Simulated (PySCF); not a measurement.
## Electronic structure of C2H5BGe (SMILES [BH2][GeH2][C]#C) in real space

```csv
atom,x (Å),y (Å),z (Å)
B,-1.5716,1.0467,0.1105
Ge,-0.5443,-0.6586,-0.1186
C,1.3244,-0.3584,0.0916
C,2.4935,-0.1231,0.2484
H,-1.3399,1.9613,-0.5761
H,-2.3986,1.1661,0.9234
H,-0.8304,-1.7967,0.8245
H,-0.6408,-1.2978,-1.4789
H,3.5213,0.0666,0.3772
```

Geometry: GFN2-xTB.

All numbers below come from CAM-B3LYP/def2-SVPD, SCF density, gas phase in PySCF.

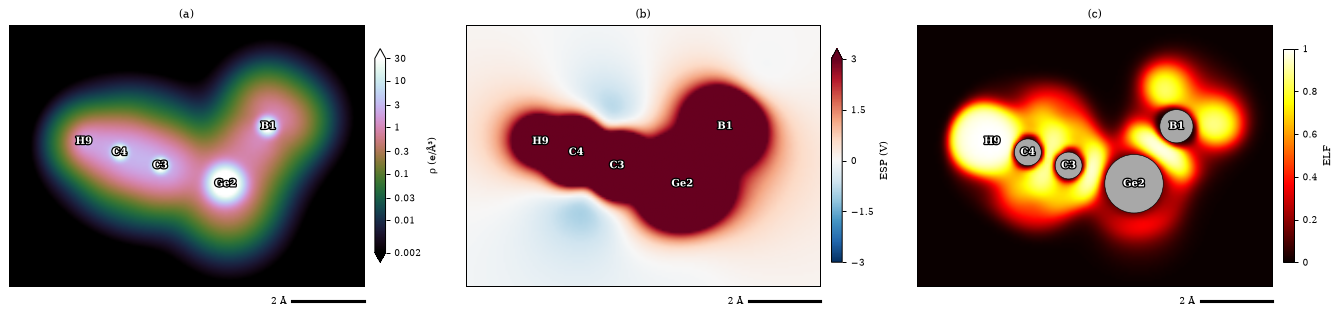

Figure 1. (a) total electron density; (b) electrostatic potential; (c) ELF on the plane of atoms B1, Ge2 and C3. Grey discs cover the atomic cores in the ELF map.

Question: What does the map show?

Answer: The plane passes through B, Ge, C and H nuclei. C–C (1.20 Å): ρ at the midpoint is about 2.8 e/Å³; the ELF peaks at about 0.85 between the atoms (a short, multiple covalent bond). C–Ge (1.90 Å): ρ at the midpoint is about 0.9 e/Å³; the ELF peaks at about 0.95 in the valence shell of C, 0.7 Å from its nucleus, and is about 0.60 at the midpoint. Ge–B (2.00 Å): ρ is about 0.85 e/Å³ halfway; the ELF peaks at about 0.95 between the atoms, as expected for a shared electron pair. C–H (1.05 Å): ρ at the midpoint is about 2.1 e/Å³; the ELF climbs to about 1 towards the hydrogen, as it does in any bond to H; a covalent bond by its length. In this plane, outside the dense part of the molecule, the potential is most negative (−1.0 V) near C3.

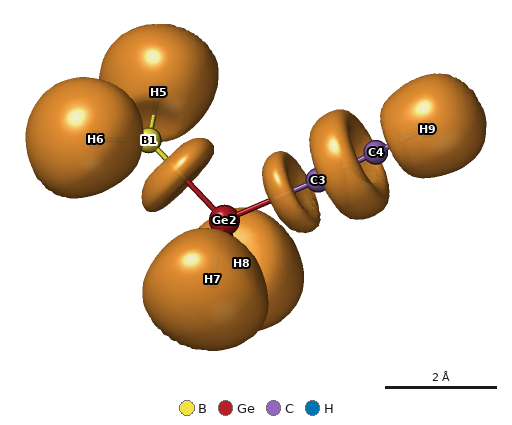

Figure 2. Isosurface of the ELF at 0.75 (orange), seen at a tilt. Only the valence region is drawn (cores and ρ < 0.01 e/Å³ removed).

Question: Describe the localisation domains.

Answer: At this value the surface marks out one region between bonded B–Ge atoms (shared pairs), one region between bonded C–C atoms (shared pairs), five regions around hydrogen nuclei and one lobe of the valence shell of C pointing towards Ge (polar bonds).

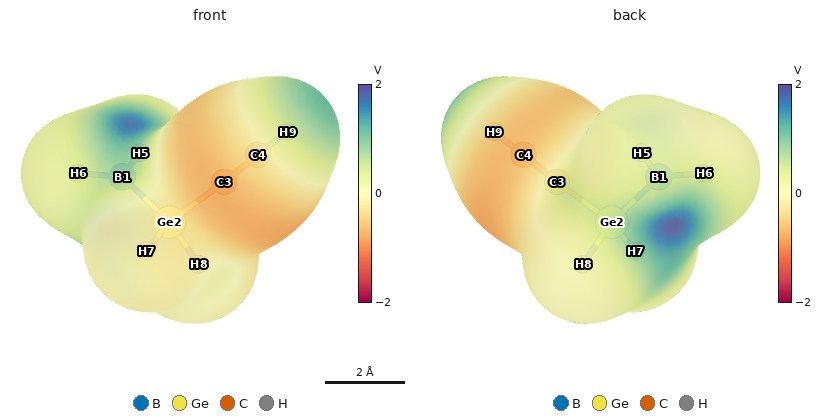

Figure 3. The electrostatic potential painted on the density surface at 0.001 e/bohr³, seen from the front and from behind; the colour scale runs from red (negative) to blue (positive).

Question: Which sites attract a positive test charge, and which a negative one?

Answer: A positive charge is drawn to the negative regions and a negative charge to the positive ones. The most negative region (about −0.8 V) lies over C3 and C4, the most positive (about +1.8 V) over B1.

The TDDFT CAM-B3LYP/def2-SVPD run behind this (9 atoms in its input) took 26 s of wall time on one thread of Intel Xeon at 2.7 GHz, with a peak memory of 0.55 GiB. The host was shared, so the time is rough.
